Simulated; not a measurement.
**Run report: H, molecular dynamics (part 2 of 2)**

H (disordered cell, 24 atoms in the cell); DFT r2SCAN, scalar-relativistic, plane waves, PAW, no spin polarisation; cutoff 500 eV, 1×1×1 k-mesh, Fermi–Dirac smearing of 0.05 eV. It belongs to a series of runs on one base structure; here: dynamics from the last frame of the run before.

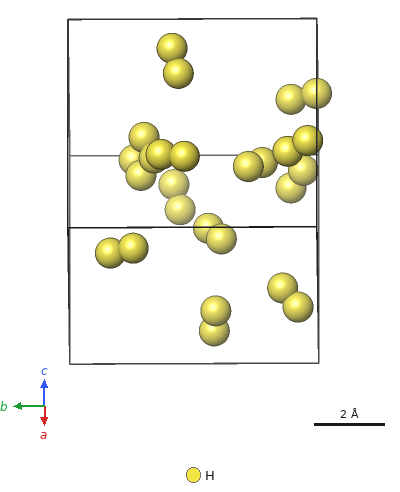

Fig. 1: The geometry at step 27 of the log (spheres-only view of the cell of the calculation, seen at an oblique angle).

## Output, continued
```
--- Forces (eV/Å), atoms counted from 1 ---
  atom   1  H      0.11145341     0.37847438     0.11395342
  atom   2  H     -0.16667144    -0.43259508    -0.02752663
  atom   3  H      0.13832451     0.69814678     0.09294896
  atom   4  H     -0.13771962    -0.72742907    -0.07221914
  atom   5  H      1.43667051     0.19999189    -0.56471892
  atom   6  H     -1.35320461    -0.02548404     0.39310893
  atom   7  H     -0.58446730     0.72710924     0.66522063
  atom   8  H      0.48088432    -0.93659105    -0.62405815
  atom   9  H     -0.05959553     0.16483838     0.44270197
  atom  10  H      0.06804930    -0.08322574    -0.32069647
  atom  11  H     -0.74519557    -1.01390209    -1.35309160
  atom  12  H      0.64307687     0.96898280     1.46149149
  atom  13  H     -0.12533422    -0.10080343    -0.02644772
  atom  14  H      0.00092408     0.02484783     0.00903989
  atom  15  H      0.17038275    -0.04536487     0.05920700
  atom  16  H     -0.07088376     0.19925122    -0.15585123
  atom  17  H     -0.05291054    -0.20084714    -0.43762318
  atom  18  H      0.31275674     0.23911819     0.56541259
  atom  19  H     -0.15948653    -0.35854371    -0.19930187
  atom  20  H      0.03944708     0.32800451    -0.01907785
  atom  21  H     -0.07551387    -0.07282976     0.04749301
  atom  22  H      0.13103485     0.07255559    -0.05608498
  atom  23  H     -0.09742226     0.05714842     0.09125615
  atom  24  H      0.09536690    -0.06086982    -0.08518783
  max |Σ_I F_I| component: 5.15e-5 eV/Å
--- MD trajectory: 40 steps, t = 0.0 → 20.0 fs ---
  final state: T = 183.2 K   F+E_penalty+E_count = -381.92882026 eV   E_kin = 0.568335 eV
```

## Trajectory as extended XYZ (Å, eV, eV/Å), 4 of the 41 frames kept, from step=0 to step=40
```
24
Lattice="7.1138 0.0000 0.0000 0.0000 7.1138 0.0000 0.0000 0.0000 7.1138" Properties=species:S:1:pos:R:3:forces:R:3 step=0 time_fs=0.0 energy=-382.06604 temperature=239.6
H     2.5524   -0.0492    6.5296   -0.1322  -0.8281   0.5051
H     2.6367    0.5616    6.1650    0.0728   0.8164  -0.4947
H     3.4355    5.9354    1.3375   -0.1239  -0.1461   0.0063
H     2.8675    5.4538    1.3143    0.1058   0.0593   0.0306
H     6.6783    3.0586    0.7714   -0.6723  -0.0890   0.0282
H     5.9252    2.9777    0.8368    0.6568   0.0732  -0.0729
H     4.9367    0.6281    1.4170   -0.1052   0.0041   0.4293
H     5.1313    0.6134    0.7145    0.1073  -0.0289  -0.4046
H     2.2660    4.8979    3.8492    0.0412   0.2435   0.5603
H     2.3464    5.2025    4.5372   -0.1251  -0.2412  -0.5431
H     5.4408    2.5807    3.1943   -0.0196   0.2033   0.3029
H     5.4692    3.0406    3.7871   -0.0479  -0.2278  -0.2985
H     0.8640    0.3521    3.3107    0.3965   0.1937  -0.3589
H     1.4380    0.6170    2.8924   -0.5124  -0.2511   0.3017
H     2.6811    2.0560    4.0226   -0.1553   0.1429  -0.0809
H     3.2293    1.7552    4.4080    0.1734  -0.0024   0.0766
H     4.7508    5.3282    5.2292    0.0023  -0.0687  -0.1559
H     4.4712    5.4145    4.5448    0.1171  -0.1477   0.1856
H     0.4547    4.4672    3.0052   -0.3038  -0.3922  -0.4804
H     0.1071    3.9987    2.5165    0.3501   0.4965   0.4776
H     4.8938    0.3073    4.9464    0.5694   0.5401   0.1825
H     5.4315    0.8224    5.0947   -0.4308  -0.3588  -0.1416
H     6.8739    3.8652    5.9202   -0.2278  -0.1449   0.6044
H     7.1231    4.0205    5.2584    0.2635   0.1538  -0.6594
24
Lattice="7.1138 0.0000 0.0000 0.0000 7.1138 0.0000 0.0000 0.0000 7.1138" Properties=species:S:1:pos:R:3:forces:R:3 step=13 time_fs=6.5 energy=-381.99142 temperature=211.7
H     2.5508   -0.0048    6.3950   -0.0327  -0.0752   0.0490
H     2.6701    0.6809    6.1466   -0.0378   0.0343   0.0131
H     3.3171    5.9377    1.2644    0.5196   0.6195   0.0027
H     2.8678    5.3752    1.2777   -0.5207  -0.6701   0.0262
H     6.6523    2.9889    0.7483   -0.3495   0.0056   0.0563
H     5.9253    2.9682    0.9326    0.3742   0.0481  -0.1300
H     5.0423    0.8359    1.3529   -0.2909   0.3197   1.0795
H     5.2051    0.5968    0.7029    0.2378  -0.4308  -1.0479
H     2.3328    4.7945    3.8505   -0.0638   0.0963   0.2447
H     2.3366    5.0788    4.5400   -0.0873  -0.0988  -0.2501
H     5.4464    2.7039    3.1582   -0.2881  -0.8267  -0.9700
H     5.5678    3.1314    3.7103    0.1515   0.7487   1.0311
H     0.7918    0.2918    3.3870    0.3015   0.3166  -0.2044
H     1.3239    0.7716    3.1450   -0.4635  -0.4150   0.1481
H     2.7109    2.0063    3.9338    0.3998  -0.1508   0.3481
H     3.2029    1.6581    4.3897   -0.3070   0.3544  -0.3960
H     4.6254    5.3376    5.2754    0.0250  -0.0880  -0.2642
H     4.4043    5.2769    4.5639    0.1888  -0.0347   0.3506
H     0.5085    4.4730    2.9518   -0.0785  -0.2020  -0.1766
H     0.2297    3.8776    2.5953    0.1451   0.3037   0.1256
H     4.8441    0.3598    5.0283    0.4537   0.2757   0.0068
H     5.4797    0.7617    5.0152   -0.3116  -0.1419   0.0034
H     6.8707    3.9986    5.9604   -0.2923  -0.0281   0.8102
H     7.1102    4.0228    5.2826    0.3268   0.0395  -0.8562
24
Lattice="7.1138 0.0000 0.0000 0.0000 7.1138 0.0000 0.0000 0.0000 7.1138" Properties=species:S:1:pos:R:3:forces:R:3 step=27 time_fs=13.5 energy=-381.92844 temperature=192.7
H     2.5706    0.0283    6.2367    0.0826   0.4495  -0.0217
H     2.7393    0.7585    6.1495   -0.1543  -0.5037   0.1149
H     3.1976    5.9241    1.2239    0.3962   0.8362   0.0603
H     2.8982    5.2729    1.1913   -0.3942  -0.8711  -0.0352
H     6.5895    2.9808    0.7722    0.4770   0.0922  -0.2063
H     5.9028    2.9333    1.0052   -0.4005   0.0662   0.0894
H     5.0607    1.0151    1.2260   -0.4860   0.7220   1.0150
H     5.2825    0.5777    0.7181    0.3851  -0.9282  -0.9758
H     2.3126    4.6675    3.8847   -0.0575  -0.0139  -0.0336
H     2.2629    4.9564    4.5603   -0.0825   0.0325   0.0555
H     5.4052    2.7708    3.1368   -0.7969  -1.1141  -1.4883
H     5.6581    3.1386    3.6675    0.6565   1.0395   1.5746
H     0.7132    0.2681    3.4131    0.0482   0.1396  -0.0400
H     1.1910    0.8399    3.3625   -0.2243  -0.2466   0.0036
H     2.7268    1.9798    3.8521    0.2922  -0.0768   0.1956
H     3.1883    1.5817    4.2895   -0.1621   0.2810  -0.2829
H     4.5369    5.2570    5.2787    0.0564  -0.0910  -0.2394
H     4.3028    5.0612    4.5961    0.2369   0.0902   0.3634
H     0.5975    4.4582    2.8874   -0.0199  -0.0347  -0.0744
H     0.3656    3.7910    2.6660    0.0162   0.0835  -0.0494
H     4.9098    0.4211    5.1432    0.1763   0.0694  -0.0367
H     5.5324    0.7821    4.9540   -0.0706  -0.0280   0.0289
H     6.8464    4.1364    5.9405    0.0490  -0.0380  -0.1240
H     7.1559    3.9602    5.2857   -0.0237   0.0443   0.1064
24
Lattice="7.1138 0.0000 0.0000 0.0000 7.1138 0.0000 0.0000 0.0000 7.1138" Properties=species:S:1:pos:R:3:forces:R:3 step=40 time_fs=20.0 energy=-381.92882 temperature=183.2
H     2.5350    0.0298    6.0419    0.1115   0.3785   0.1139
H     2.7709    0.7315    6.1791   -0.1667  -0.4326  -0.0275
H     3.1099    5.9148    1.2291    0.1383   0.6981   0.0929
H     2.9765    5.2093    1.1484   -0.1377  -0.7274  -0.0722
H     6.5274    2.9676    0.8076    1.4367   0.2000  -0.5647
H     5.8647    2.9074    1.0334   -1.3532  -0.0255   0.3931
H     4.9857    1.0261    1.1359   -0.5845   0.7271   0.6652
H     5.3000    0.5163    0.7545    0.4809  -0.9366  -0.6241
H     2.2647    4.5998    3.8963   -0.0596   0.1648   0.4427
H     2.1260    4.8319    4.5946    0.0680  -0.0832  -0.3207
H     5.4058    2.7811    3.0949   -0.7452  -1.0139  -1.3531
H     5.6667    3.1475    3.6265    0.6431   0.9690   1.4615
H     0.6304    0.2353    3.4220   -0.1254  -0.1008  -0.0264
H     1.0121    0.8598    3.5170    0.0009   0.0248   0.0090
H     2.7610    1.9967    3.7867    0.1704  -0.0454   0.0592
H     3.1893    1.5089    4.1537   -0.0709   0.1992  -0.1559
H     4.4853    5.1503    5.3418   -0.0529  -0.2009  -0.4376
H     4.2321    4.8637    4.6899    0.3127   0.2391   0.5654
H     0.7307    4.4023    2.8069   -0.1595  -0.3586  -0.1993
H     0.5352    3.7042    2.6220    0.0395   0.3280  -0.0191
H     5.0330    0.4842    5.2150   -0.0755  -0.0728   0.0475
H     5.6246    0.8358    4.9513    0.1311   0.0726  -0.0561
H     6.8024    4.2811    5.7988   -0.0974   0.0572   0.0912
H     7.2436    3.9140    5.3350    0.0954  -0.0609  -0.0852
```

This output came from the following input.

## Input file
```yaml
crystal:
  lattice:
    - [7.113787, 0.0, 0.0]
    - [0.0, 7.113787, 0.0]
    - [0.0, 0.0, 7.113787]
  atoms:
    - { symbol: H, position: [0.35879993, -0.00691438, 0.91787556] }
    - { symbol: H, position: [0.37064683, 0.07894803, 0.86662847] }
    - { symbol: H, position: [0.48294166, 0.83435174, 0.18801488] }
    - { symbol: H, position: [0.40308532, 0.76664566, 0.18475657] }
    - { symbol: H, position: [0.9387807, 0.42995556, 0.10843604] }
    - { symbol: H, position: [0.83291144, 0.41858514, 0.11762698] }
    - { symbol: H, position: [0.69396402, 0.08829174, 0.19918911] }
    - { symbol: H, position: [0.72132383, 0.08622102, 0.10043511] }
    - { symbol: H, position: [0.31853772, 0.68851395, 0.54109239] }
    - { symbol: H, position: [0.3298381, 0.73133163, 0.63780046] }
    - { symbol: H, position: [0.76482084, 0.36277152, 0.44902507] }
    - { symbol: H, position: [0.76881014, 0.42742474, 0.5323674] }
    - { symbol: H, position: [0.12145678, 0.04950235, 0.46539296] }
    - { symbol: H, position: [0.20213955, 0.08673026, 0.40658885] }
    - { symbol: H, position: [0.37689358, 0.28902152, 0.56546036] }
    - { symbol: H, position: [0.45395594, 0.24673602, 0.61964478] }
    - { symbol: H, position: [0.66782923, 0.7489923, 0.7350818] }
    - { symbol: H, position: [0.62852318, 0.76112685, 0.63887342] }
    - { symbol: H, position: [0.06391719, 0.62795967, 0.42245062] }
    - { symbol: H, position: [0.01505637, 0.56209903, 0.35374416] }
    - { symbol: H, position: [0.68792619, 0.0431985, 0.69531945] }
    - { symbol: H, position: [0.76352281, 0.11560845, 0.71617175] }
    - { symbol: H, position: [0.96627971, 0.54334044, 0.83222032] }
    - { symbol: H, position: [1.00130713, 0.5651745, 0.73918936] }
basis:
  ecutwfc: 500.0
kpoints:
  mp_grid: { grid: [1, 1, 1] }
hamiltonian:
  xc: r2scan
scf:
  occupations: { method: fermi_dirac, width: 0.05 }
  lower_state_search: "off"
md:
  timestep: 0.5
  n_steps: 40
  ensemble: nvt_langevin
  temperature: 250.0
  initial_velocities: maxwell_boltzmann
  seed: 905725
  friction: 0.02
```

Launched with:
```bash
dft run input.yaml --threads 1 --pin off --max-ram 3072MiB --backend cpu --events-out ev --progress --plain --runs-dir out
```

## Key numbers

| quantity | value |
| --- | --- |
| outcome | finished |
| mean temperature over the second half | 206 K |
| trajectory | 40 steps, 20 fs |
| ensemble | nvt_langevin |
| temperature in the input | 250.0 K |
| time step | 0.5 fs |
| electrons treated | 24 |
| potential energy (free energy of the electrons) (last step) | −381.9288 eV |
| Fermi energy (last step) | −3.780 eV |
| largest force (length of the vector) (last step) | 1.868 eV/Å |
| hardware | 1 thread of Arm Neoverse V2, 24 GiB of memory available, shared host |
| wall time | 8.8 min |
| peak memory | 0.39 GiB |

The k-point mesh may be coarse for a cell of this size, so the results may not be converged. So short a trajectory is not equilibrated. The logged temperature at the start can lie below the typed one, since it is counted over all degrees of freedom.
